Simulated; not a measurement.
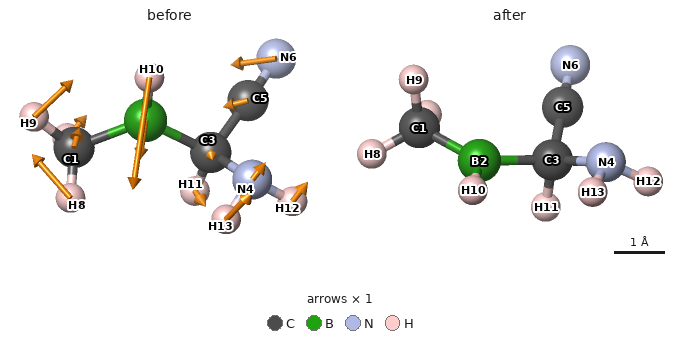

The structure of C3H7BN2 before (left) and after (right) a relaxation, at one scale. The orange arrows give the displacements, at their true length.

Style: ball-and-stick. Shown at a tilt.

The run was meant to prepare an end point of a later path (torsion) calculation, from a guessed geometry; whether the relaxed structure still is that end point isn't judged here.

Method: RKS revPBE-D4/def2-SVP.

Input file:
```yaml
crystal:
  periodic: [false, false, false]
  atoms:
    - { symbol: C, position_ang: [-0.2712, -0.0525, 1.9728] }
    - { symbol: B, position_ang: [0.3999, 0.426, 0.6156] }
    - { symbol: C, position_ang: [-0.1804, -0.0607, -0.8121] }
    - { symbol: "N", position_ang: [0.9539, -0.8229, -1.4981] }
    - { symbol: C, position_ang: [-0.5114, 1.1082, -1.6124] }
    - { symbol: "N", position_ang: [-0.8027, 2.0588, -2.2251] }
    - { symbol: H, position_ang: [-1.3408, 0.3594, 1.9579] }
    - { symbol: H, position_ang: [-0.2753, -1.097, 2.0364] }
    - { symbol: H, position_ang: [0.2189, 0.445, 2.8723] }
    - { symbol: H, position_ang: [1.3687, 1.1146, 0.6902] }
    - { symbol: H, position_ang: [-1.0643, -0.6888, -0.6275] }
    - { symbol: H, position_ang: [0.5069, -1.1461, -2.3936] }
    - { symbol: H, position_ang: [1.0182, -1.6787, -0.9618] }
basis:
  gaussian: { orbitals: def2-SVP }
hamiltonian:
  xc: revpbe
  dispersion: d4
relax:
  f_tol: 0.015
  max_steps: 40
```

Run as
```bash
dft run input.yaml --threads 2 --pin off --max-ram 3072MiB --backend cpu --events-out ev --progress --plain --runs-dir out
```

Q: What changed between the two?

A: The relaxation stopped without meeting its thresholds, so the last structure isn't shown to be converged. It used up its limit of 40 steps. The energy falls by 0.448 eV in 35 accepted moves (39 points after the start). The largest force component goes from 3.8 to 0.042 eV/Å. The line search rejected the trial steps at points 11, 16, 21, 36 of the run, counted from 0. The forces were under the threshold at step 22 (counted from 0), but the run went on from there. The atom that moves furthest after the best rigid fit is H10 (2.33 Å). Largest moves by element: H 2.33 Å, N 1.01 Å, B 0.83 Å, C 0.55 Å. Among the contacts that change: C3–N4 1.529 → 1.459 Å, C1–H8 1.046 → 1.109 Å, C3–H11 1.100 → 1.140 Å, C1–H7 1.146 → 1.108 Å. Bond angles that change, for instance: B2–C3–H11 108.2° → 95.0°, B2–C3–N4 106.3° → 116.2°, B2–C1–H7 106.0° → 115.6°. Among other motions, groups turn about B2–C3 by about 95°, C1–B2 by about 80°, C3–N4 by about 20°.

Time and hardware: the revPBE-D4/def2-SVP relaxation behind this (13 atoms in its input) lasted 2.5 min of wall time on 2 threads of Arm Neoverse N1, with a peak memory of 0.15 GiB. The host was shared, and the program was a development build.
